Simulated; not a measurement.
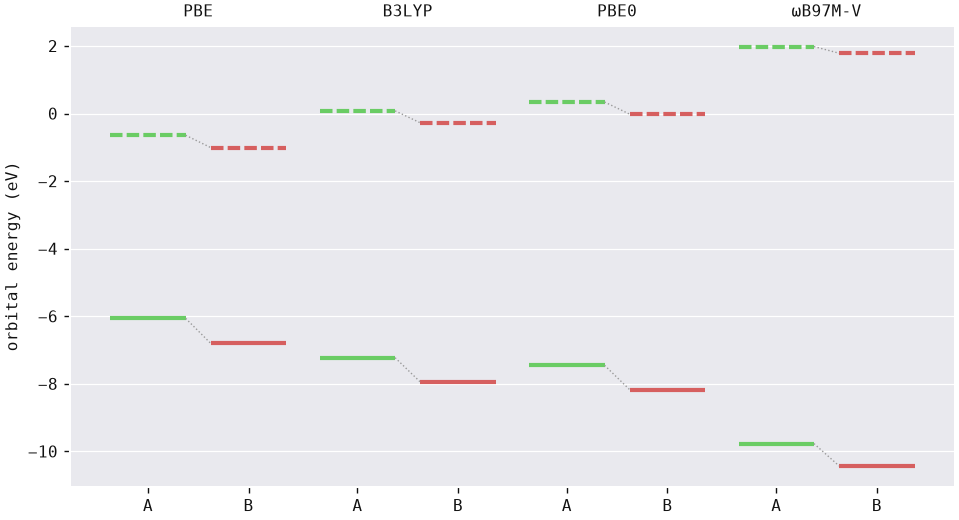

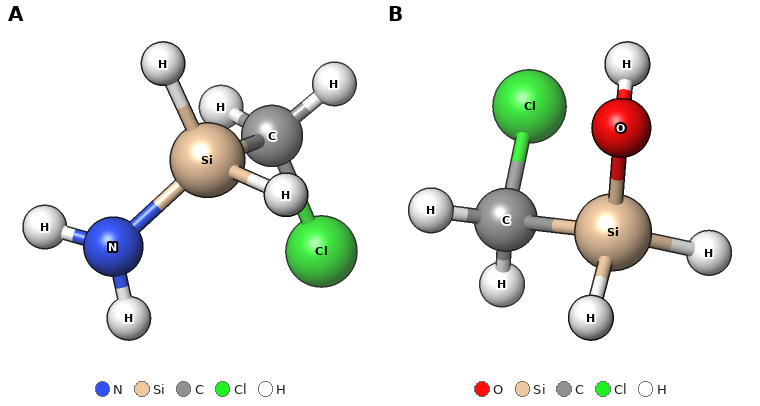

One change: A, CH₆ClNSi (SMILES N[SiH2]CCl), becomes B, CH₅ClOSi (SMILES O[SiH2]CCl). NH₂ on Si is replaced by OH. HOMO (solid) and LUMO (dashed) computed in def2-TZVPP at PBE0-D4/def2-TZVP geometries, both minima by their frequencies, gas phase. Empty levels above zero depend strongly on the basis.

**What does the change do to HOMO and LUMO?**

PBE: the HOMO falls by 0.74 eV, the LUMO falls by 0.37 eV, and the separation goes from 5.42 to 5.80 eV. B3LYP: the HOMO falls by 0.72 eV, the LUMO falls by 0.35 eV, and the separation goes from 7.31 to 7.67 eV. PBE0: the HOMO falls by 0.72 eV, the LUMO falls by 0.36 eV, and the separation goes from 7.79 to 8.15 eV. ωB97M-V: the HOMO falls by 0.66 eV, the LUMO falls by 0.20 eV, and the separation goes from 11.75 to 12.21 eV.

**Do the functionals agree on the effect?**

They agree on the direction for both levels; the HOMO shift lies between −0.74 and −0.66 eV and the LUMO shift between −0.37 and −0.20 eV, while the separations themselves differ by up to 6.4 eV between functionals.

Known limits of this run: one conformer of each flexible molecule.
